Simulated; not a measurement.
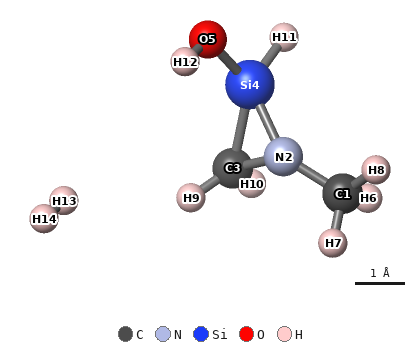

The structure as given in the input (ball-and-stick view, seen at a tilt; atoms are numbered from 1 in the order of the input).

**What a change does: single-point calculation on C2H9NOSi**

System: C2H9NOSi.
Method of run 1: RKS B3LYP-D4/def2-SVPD.

Text and figures count atoms from 1; the logs count them from 0 in places.

The input, run 1:
```yaml
crystal:
  periodic: [false, false, false]
  atoms:
    - { symbol: C, position_ang: [2.00456, 0.709153, -0.0333] }
    - { symbol: "N", position_ang: [0.688401, 0.16541, 0.176296] }
    - { symbol: C, position_ang: [0.378828, -1.298855, 0.126041] }
    - { symbol: Si, position_ang: [-0.850963, -0.073796, -0.510885] }
    - { symbol: O, position_ang: [-2.220826, 0.498088, 0.241848] }
    - { symbol: H, position_ang: [2.493607, 0.292171, -0.934897] }
    - { symbol: H, position_ang: [2.659048, 0.498745, 0.829127] }
    - { symbol: H, position_ang: [1.942185, 1.799949, -0.153709] }
    - { symbol: H, position_ang: [0.319896, -1.80661, 1.098418] }
    - { symbol: H, position_ang: [0.96465, -1.881036, -0.606035] }
    - { symbol: H, position_ang: [-1.119078, 0.071222, -1.955255] }
    - { symbol: H, position_ang: [-2.210901, 0.563157, 1.203286] }
    - { symbol: H, position_ang: [-1.3, -2.6, 3.3] }
    - { symbol: H, position_ang: [-1.3, -2.6, 4.060188] }
basis:
  gaussian: { orbitals: def2-SVPD }
hamiltonian:
  xc: { name: B3LYP }
  dispersion: d4
output:
  forces: true
```

Command:
```bash
dft run input.yaml --threads 1 --pin off --max-ram 2560MiB --backend cpu --events-out ev --progress --plain --runs-dir out
```

Hardware: 1 thread of Intel Xeon @ 2.90GHz (Ice Lake), 32 GiB of memory available, shared host.

Output (run 1):
```
Engine: dft, x86_64-unknown-linux-gnu
Functional definition: B3LYP
  parameter a0 = 0.2
  parameter ax = 0.72
  parameter ac = 0.81
  exchange = (1 - a0 - ax)*slater_x + ax*b88_x + a0*exact_x
  correlation = (1 - ac)*vwn_rpa_c + ac*lyp_c
1511 factors; their error is unknown
mean field evaluation 1: about -13616.9018 eV, gradient 7.6e1 eV
mean field evaluation 2: about -13592.9366 eV, gradient 1.3e2 eV
mean field evaluation 4: about -13628.9881 eV, gradient 8.8e0 eV
mean field evaluation 8: about -13629.1366 eV, gradient 1.6e-1 eV
mean field evaluation 16: about -13629.1611 eV, gradient 1.8e-4 eV
mean field -13629.16112362 eV, -500.8624331157 hartree, gradient 6.0e-5 eV, S^2 0.000000; 0 other end points of the search recorded, 0 dependent functions left out
the calculation of the forces begins
reference -13629.16145742 eV, -500.8624453826 hartree; 25, 25 occupied and 154, 154 virtual orbitals, 1511 factors
Total energy: -13629.56103836 eV, -500.8771297114 hartree
Atom 0 at     2.004560     0.709153    -0.033300 Å, force     0.002998     0.000949     0.002078 eV/Å
Atom 1 at     0.688401     0.165410     0.176296 Å, force    -0.007433    -0.010535    -0.000360 eV/Å
Atom 2 at     0.378828    -1.298855     0.126041 Å, force     0.002797    -0.000960     0.004695 eV/Å
Atom 3 at    -0.850963    -0.073796    -0.510885 Å, force    -0.003423     0.005342     0.003843 eV/Å
Atom 4 at    -2.220826     0.498088     0.241848 Å, force     0.003673    -0.003792    -0.000053 eV/Å
Atom 5 at     2.493607     0.292171    -0.934897 Å, force    -0.000921    -0.000311     0.000758 eV/Å
Atom 6 at     2.659048     0.498745     0.829127 Å, force    -0.001144     0.000197    -0.001076 eV/Å
Atom 7 at     1.942185     1.799949    -0.153709 Å, force     0.000030    -0.000992    -0.000079 eV/Å
Atom 8 at     0.319896    -1.806610     1.098418 Å, force    -0.001284     0.004451     0.004668 eV/Å
Atom 9 at     0.964650    -1.881036    -0.606035 Å, force    -0.001012    -0.000964     0.001648 eV/Å
Atom 10 at    -1.119078     0.071222    -1.955255 Å, force     0.000330     0.000161    -0.001021 eV/Å
Atom 11 at    -2.210901     0.563157     1.203286 Å, force    -0.000047    -0.000811     0.002273 eV/Å
Atom 12 at    -1.300000    -2.600000     3.300000 Å, force    -0.001498    -0.000998    -0.011850 eV/Å
Atom 13 at    -1.300000    -2.600000     4.060188 Å, force     0.006934     0.008264    -0.005524 eV/Å
Dipole moment:     0.153078    -0.007397     0.092904 e Å
```

The input of run 2 differs as follows (lines with − go, lines with + come):
```diff
-    - { symbol: H, position_ang: [-1.3, -2.6, 3.3] }
-    - { symbol: H, position_ang: [-1.3, -2.6, 4.060188] }
+    - { symbol: H, position_ang: [3.25, 1.95, 3.3] }
+    - { symbol: H, position_ang: [3.25, 1.95, 4.060188] }
```

Predict how the results change.

With the same method and basis, run 2 lies 0.16 kcal/mol higher.

Output (run 2):
```
Engine: dft, x86_64-unknown-linux-gnu
Functional definition: B3LYP
  parameter a0 = 0.2
  parameter ax = 0.72
  parameter ac = 0.81
  exchange = (1 - a0 - ax)*slater_x + ax*b88_x + a0*exact_x
  correlation = (1 - ac)*vwn_rpa_c + ac*lyp_c
1511 factors; their error is unknown
mean field evaluation 1: about -13616.8951 eV, gradient 7.6e1 eV
mean field evaluation 2: about -13592.9503 eV, gradient 1.3e2 eV
mean field evaluation 4: about -13628.9821 eV, gradient 8.8e0 eV
mean field evaluation 8: about -13629.1321 eV, gradient 1.6e-1 eV
mean field evaluation 16: about -13629.1567 eV, gradient 1.8e-4 eV
mean field -13629.15673090 eV, -500.8622716864 hartree, gradient 6.2e-5 eV, S^2 0.000000; 0 other end points of the search recorded, 0 dependent functions left out
the calculation of the forces begins
reference -13629.15707268 eV, -500.8622842465 hartree; 25, 25 occupied and 154, 154 virtual orbitals, 1511 factors
Total energy: -13629.55428390 eV, -500.8768814895 hartree
Atom 0 at     2.004560     0.709153    -0.033300 Å, force    -0.006961     0.003940     0.004089 eV/Å
Atom 1 at     0.688401     0.165410     0.176296 Å, force     0.008133     0.001507    -0.000264 eV/Å
Atom 2 at     0.378828    -1.298855     0.126041 Å, force     0.003093     0.000048     0.001331 eV/Å
Atom 3 at    -0.850963    -0.073796    -0.510885 Å, force    -0.002027     0.000917     0.003255 eV/Å
Atom 4 at    -2.220826     0.498088     0.241848 Å, force     0.001700    -0.000619    -0.001240 eV/Å
Atom 5 at     2.493607     0.292171    -0.934897 Å, force     0.002358    -0.000726     0.002809 eV/Å
Atom 6 at     2.659048     0.498745     0.829127 Å, force    -0.001904    -0.001422     0.004434 eV/Å
Atom 7 at     1.942185     1.799949    -0.153709 Å, force    -0.000660    -0.001160    -0.001777 eV/Å
Atom 8 at     0.319896    -1.806610     1.098418 Å, force    -0.000168     0.002175    -0.001843 eV/Å
Atom 9 at     0.964650    -1.881036    -0.606035 Å, force    -0.000518    -0.000134     0.000432 eV/Å
Atom 10 at    -1.119078     0.071222    -1.955255 Å, force     0.000043     0.000536    -0.000178 eV/Å
Atom 11 at    -2.210901     0.563157     1.203286 Å, force     0.000535    -0.000227    -0.000200 eV/Å
Atom 12 at     3.250000     1.950000     3.300000 Å, force    -0.004293    -0.000829    -0.009192 eV/Å
Atom 13 at     3.250000     1.950000     4.060188 Å, force     0.000669    -0.004007    -0.001656 eV/Å
Dipole moment:     0.146270    -0.010221     0.090793 e Å
```

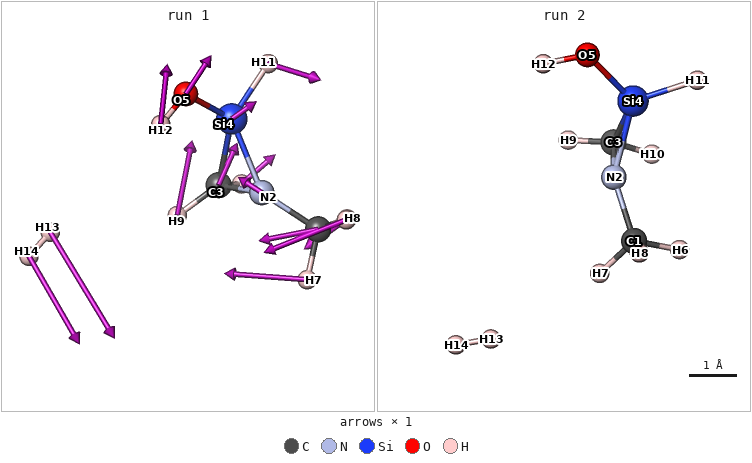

The two input geometries at one scale (ball-and-stick view, seen at a tilt). The pink arrows on the first give the shifts of the atoms after the best rigid fit, at true length. The atom that moves furthest after the best rigid fit is H13 (2.84 Å). Largest moves by element: H 2.84 Å, C 1.31 Å, O 1.03 Å, Si 0.67 Å, N 0.64 Å.

The two runs side by side:

| quantity | run 1 | run 2 |
| --- | --- | --- |
| outcome | converged | converged |
| total energy (hartree) | −500.877130 | −500.876881 |
| largest force (eV/Å) | 0.013 | 0.010 |
| basis functions | 179 | 179 |
| wall time (shared host) | 9.5 s | 9.4 s |
